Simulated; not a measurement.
# Relaxing 62SiO₂–19Al₂O₃–19CaO (mol %) glass with density-functional theory

A 62SiO₂–19Al₂O₃–19CaO (mol %) glass at 2.70 g/cm³. The cell comes from a melt at 4000 K, run with the pair potential of Pedone and co-workers (2006) and cooled to 300 K at 50 K/ps. After that cell and atoms were relaxed with PBEsol. The plots compare the cell that the potential left with the relaxed one, as smoothed shares.

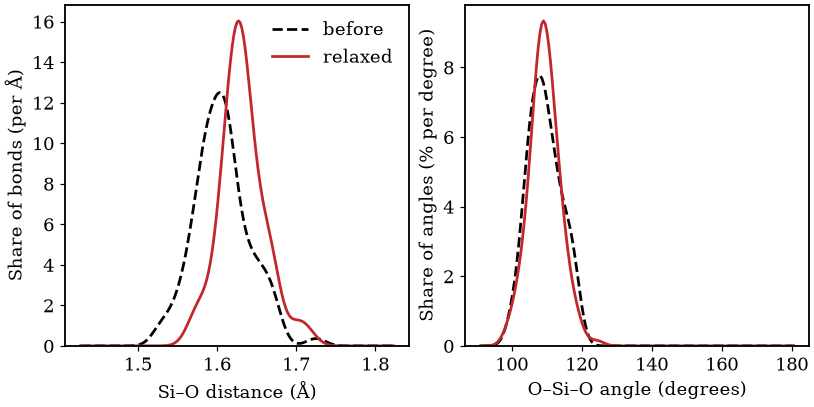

The mean Si–O bond goes from 1.606 to 1.632 Å, and its spread from 0.035 to 0.028 Å. The O–Si–O angles average 109.4° before and 109.4° after, with standard deviations of 4.6° and 4.2°. The relaxation frees 43 meV per atom. No Si atom changes its number of O neighbours.

Values given without a source come from calculations.

Measured cost of the runs behind these results (PBEsol, Ca7Al14Si23O74, 118 atoms, k-mesh 1×1×1, cutoff 420 eV), all on 4 threads of Intel Xeon Platinum 8375C at 2.90GHz (Ice Lake), shared host:

| run | wall time |
| --- | --- |
| SCF | 13 s |
| cell relaxation | 3.1 min |
